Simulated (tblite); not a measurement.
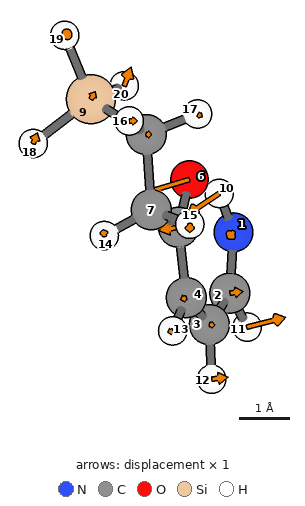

This is a relaxation of C6H11NOSi. The starting structure is drawn; orange arrows show the displacements, at their true length. The two geometries are superimposed by the best rigid fit.

A ball-and-stick model, seen from a free direction.

All numbers below come from tblite, GFN2-xTB geometry optimisation, gas phase. 

> Describe the change and its energy.

The O atom moves most after the best rigid fit: 1.02 Å. Largest moves by element: O 1.02 Å, H 0.93 Å, C 0.44 Å, N 0.29 Å, Si 0.20 Å. Some distances before and after: O–Si 2.706 → 2.571 Å, C–Si 1.838 → 1.915 Å, C–C 1.416 → 1.469 Å, C–C 1.306 → 1.341 Å. Bond angles that change, for instance: C–N–H 124.0° → 115.7°, C–C–O 131.3° → 124.3°, O–C–C 114.5° → 120.9°. Among other motions, groups turn about C–C by about 30°, C–C by about 25°, C–C by about 25°. After 199 geometry steps the energy has fallen by 66.5 kJ/mol.

Cost: the GFN2-xTB geometry optimisation behind this (20 atoms in its input) took 1.4 s (wall time) on one thread of Arm Neoverse V2, with a peak memory of 0.24 GiB. The host was shared with other jobs.
